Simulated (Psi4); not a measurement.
**Run report: KF (charge +1), single-point calculation**

The run: single-point calculation of KF, charge +1, multiplicity 2. Method and program: TPSS/def2-SVP, UKS (Psi4 1.11).

The geometry is that of the parent species in another charge or spin state. The geometry comes from this level: PBE0-D4/def2-TZVP.

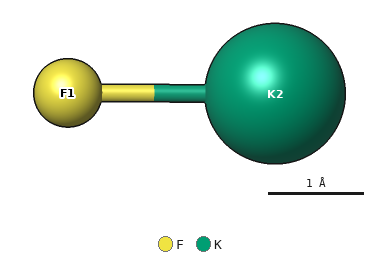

*The structure (ball-and-stick view, seen on its broad side; atoms are numbered from 1 in the order of the input). Sticks mark near contacts.*

Bond lengths as drawn: F–K 2.19 Å.

Results in brief

- outcome: converged
- total energy: −699.325752 hartree
- basis functions: 38
- ⟨S²⟩: 0.751
- hardware: 1 thread of AMD EPYC (Zen 3), 192 GiB of memory available, shared host
- wall time: 7.8 s
- peak memory: 0.48 GiB

The input (fk.py)
```python
import psi4

psi4.set_memory('1600 MB')
psi4.set_num_threads(1)
psi4.set_output_file('run.log', False)

geom = psi4.geometry("""
1 2
F      0.946100    -0.362400     0.470400
K     -0.916600     0.302200    -0.466300
symmetry c1
""")

psi4.set_options({
    'basis': 'def2-SVP',
    'reference': 'uks',
    'puream': True,
    'scf_type': 'pk',
    'dft_radial_points': 99,
    'dft_spherical_points': 590,
    'd_convergence': 0.0001,
    'e_convergence': 0.0001,
    'maxiter': 150,
})

e_tot, wfn = psi4.energy("TPSS", molecule=geom, return_wfn=True)
print(f'TPSS energy: {e_tot:.10f} Eh')
```

Launch command:
```bash
python fk.py
```

The program's output
```
h
    h
    h

    -----------------------------------------------------------------------

    Memory:     1.5 GiB
    Threads:    1
                ecpint, einsums, f̶o̶r̶t̶e̶, gauxc, gcp, g̶d̶m̶a̶, geometric, g̶p̶u̶_̶d̶f̶c̶c̶,
                i̶n̶t̶e̶g̶r̶a̶t̶o̶r̶x̶x̶, i̶p̶i̶, libefp, m̶d̶i̶, m̶p̶2̶d̶, m̶r̶c̶c̶, ooo,
                o̶p̶e̶n̶f̶e̶r̶m̶i̶o̶n̶p̶s̶i̶4̶, pcmsolver, p̶s̶i̶4̶f̶o̶c̶k̶c̶i̶, p̶s̶i̶x̶a̶s̶,
                p̶y̶e̶i̶n̶s̶u̶m̶s̶, r̶e̶s̶p̶, s̶i̶m̶i̶n̶t̶, s̶n̶s̶m̶p̶2̶,
                v̶2̶r̶d̶m̶_̶c̶a̶s̶s̶c̶f̶

   => Loading Basis Set <=

    Name: DEF2-SVP
    Role: ORBITAL
    Keyword: BASIS

         ---------------------------------------------------------
                                   SCF
                              UKS Reference
                        1 Threads,   1525 MiB Core
         ---------------------------------------------------------

  ==> Geometry <==

    Molecular point group: c1
    Full point group: C_inf_v

    Geometry (in Angstrom), charge = 1, multiplicity = 2:

       Center              X                  Y                   Z               Mass
    ------------   -----------------  -----------------  -----------------  -----------------
         F           -0.000000000000     0.000000000000     1.471049281668    18.998403162730
         K            0.000000000000    -0.000000000000    -0.717272298905    38.963706486400

  Running in c1 symmetry.

  Rotational constants: A = ************  B =      0.27564  C =      0.27564 [cm^-1]
  Rotational constants: A = ************  B =   8263.45629  C =   8263.45629 [MHz]
  Nuclear repulsion =   41.351007926764666

  Charge       = 1
  Multiplicity = 2
  Electrons    = 27
  Nalpha       = 14
  Nbeta        = 13

  ==> Algorithm <==

  SCF Algorithm Type is PK.
  DIIS enabled.
  MOM disabled.
  Fractional occupation disabled.
  Guess Type is SAD.
  Energy threshold   = 1.00e-04
  Density threshold  = 1.00e-04
  Integral threshold = 1.00e-12

  ==> Primary Basis <==

  Basis Set: DEF2-SVP
    Blend: DEF2-SVP
    Number of shells: 16
    Number of basis functions: 38
    Number of Cartesian functions: 41
    Spherical Harmonics?: true
    Max angular momentum: 2

  ==> DFT Potential <==

   => LibXC <=

    Version 7.1.2

   => Composite Functional: TPSS <=

    TPSS Meta-GGA XC Functional

    Deriv               =              1
    GGA                 =           TRUE
    Meta                =           TRUE

    Exchange Hybrid     =          FALSE
    MP2 Hybrid          =          FALSE

   => Exchange Functionals <=

    1.0000   XC_MGGA_X_TPSS

   => Correlation Functionals <=

    1.0000   XC_MGGA_C_TPSS

   => LibXC Density Thresholds  <==

    XC_MGGA_C_TPSS:  1.00E-15
    XC_MGGA_X_TPSS:  1.00E-15

   => Molecular Quadrature <=

    Radial Scheme          =       TREUTLER
    Pruning Scheme         =           NONE
    Nuclear Scheme         =       TREUTLER

    Blocking Scheme        =         OCTREE
    BS radius alpha        =              1
    Pruning alpha          =              1
    Radial Points          =             99
    Spherical Points       =            590
    Total Points           =         112477
    Total Blocks           =            983
    Max Points             =            256
    Max Functions          =             38
    Weights Tolerance      =       1.00E-15

  ==> Integral Setup <==

  Using in-core PK algorithm.
   Calculation information:
      Number of atoms:                   2
      Number of AO shells:              16
      Number of primitives:             37
      Number of atomic orbitals:        41
      Number of basis functions:        38

      Integral cutoff                 1.00e-12
      Number of threads:                 1

  Performing in-core PK
  Using 549822 doubles for integral storage.
  We computed 8860 shell quartets total.
  Whereas there are 9316 unique shell quartets.

  ==> DiskJK: Disk-Based J/K Matrices <==

    J tasked:                  Yes
    K tasked:                   No
    wK tasked:                  No
    Memory [MiB]:              891
    Schwarz Cutoff:          1E-12

  Cached 100.0% of DFT collocation blocks in 0.247 [GiB].

  Minimum eigenvalue in the overlap matrix is 8.6450560274E-02.
  Reciprocal condition number of the overlap matrix is 3.3817449844E-02.
    Using symmetric orthogonalization.

  ==> Pre-Iterations <==

  SCF Guess: Superposition of Atomic Densities via on-the-fly atomic UHF (no occupation information).

   -------------------------
    Irrep   Nso     Nmo
   -------------------------
     A         38      38
   -------------------------
    Total      38      38
   -------------------------

  ==> Iterations <==

                        Total Energy        Delta E     RMS |[F,P]|

   @UKS iter SAD:  -699.21912550725074   -6.99219e+02   0.00000e+00
   @UKS iter   1:  -699.32042061846960   -1.01295e-01   2.70565e-03 ADIIS/DIIS
   @UKS iter   2:  -699.32393282736882   -3.51221e-03   1.89206e-03 ADIIS/DIIS
   @UKS iter   3:  -699.32553398944231   -1.60116e-03   6.67006e-04 ADIIS/DIIS
   @UKS iter   4:  -699.32575127029395   -2.17281e-04   2.72637e-05 DIIS
   @UKS iter   5:  -699.32575197498443   -7.04690e-07   8.79544e-06 DIIS
  Energy and wave function converged.

  ==> Post-Iterations <==

   Electrons on quadrature grid:
      Nalpha   =   14.0000030353 ; deviation = 3.035e-06
      Nbeta    =   13.0000034719 ; deviation = 3.472e-06
      Ntotal   =   27.0000065073 ; deviation = 6.507e-06

   @Spin Contamination Metric:   1.191976483E-03
   @S^2 Expected:                7.500000000E-01
   @S^2 Observed:                7.511919765E-01
   @S   Expected:                5.000000000E-01
   @S   Observed:                5.000000000E-01

    Orbital Energies [Eh]
    ---------------------

    Alpha Occupied:

       1A   -129.418768     2A    -24.745371     3A    -13.201926
       4A    -10.563835     5A    -10.563035     6A    -10.563035
       7A     -1.549852     8A     -1.354854     9A     -0.945488
      10A     -0.935800    11A     -0.935800    12A     -0.718542
      13A     -0.631611    14A     -0.631611

    Alpha Virtual:

      15A     -0.207930    16A     -0.134075    17A     -0.134075
      18A     -0.128787    19A     -0.074914    20A     -0.064292
      21A     -0.064292    22A     -0.056827    23A     -0.056826
      24A     -0.010909    25A      0.307130    26A      0.319431
      27A      0.319432    28A      0.326005    29A      0.326005
      30A      0.859340    31A      0.921004    32A      0.921006
      33A      1.052362    34A      2.682291    35A      2.682336
      36A      2.690040    37A      2.748221    38A      2.748284

    Beta Occupied:

       1A   -129.418448     2A    -24.714270     3A    -13.201673
       4A    -10.563068     5A    -10.562861     6A    -10.562861
       7A     -1.547906     8A     -1.278471     9A     -0.938075
      10A     -0.935042    11A     -0.935042    12A     -0.605247
      13A     -0.605247

    Beta Virtual:

      14A     -0.546615    15A     -0.207008    16A     -0.134125
      17A     -0.134122    18A     -0.127123    19A     -0.073983
      20A     -0.064255    21A     -0.064255    22A     -0.055014
      23A     -0.055011    24A     -0.005850    25A      0.316577
      26A      0.319956    27A      0.319959    28A      0.326080
      29A      0.326080    30A      0.941780    31A      0.941784
      32A      0.959567    33A      1.098584    34A      2.768640
      35A      2.768688    36A      2.770125    37A      2.770132
      38A      2.814462

    Final Occupation by Irrep:
              A
    DOCC [    13 ]
    SOCC [     1 ]
    NA   [    14 ]
    NB   [    13 ]

  @UKS Final Energy:  -699.32575197498443

   => Energetics <=

    Nuclear Repulsion Energy =             41.3510079267646660
    One-Electron Energy =               -1038.9640315541983000
    Two-Electron Energy =                 342.0019775150586270
    DFT Exchange-Correlation Energy =     -43.7147058626093710
    Empirical Dispersion Energy =           0.0000000000000000
    VV10 Nonlocal Energy =                  0.0000000000000000
    Total Energy =                       -699.3257519749844278

  UHF NO Occupations:
  HONO-2 :   12  A 1.9999174
  HONO-1 :   13  A 1.9995804
  HONO-0 :   14  A 1.0000000
  LUNO+0 :   15  A 0.0004196
  LUNO+1 :   16  A 0.0000826
  LUNO+2 :   17  A 0.0000826
  LUNO+3 :   18  A 0.0000111

Computation Completed

Properties will be evaluated at   0.000000,   0.000000,   0.000000 [a0]

Properties computed using the SCF density matrix

 Multipole Moments:

 ------------------------------------------------------------------------------------
     Multipole            Electronic (a.u.)      Nuclear  (a.u.)        Total (a.u.)
 ------------------------------------------------------------------------------------

 L = 1.  Multiply by 2.5417464519 to convert [e a0] to [Debye]
 Dipole X            :         -0.0005203            0.0000000           -0.0005203
 Dipole Y            :         -0.0002754           -0.0000000           -0.0002754
 Dipole Z            :         -0.4982594           -0.7345935           -1.2328529
 Magnitude           :                                                    1.2328531

 ------------------------------------------------------------------------------------

	total time  =          6 seconds =       0.10 minutes
```

Standard output
```
TPSS energy: -699.3257519750 Eh
```
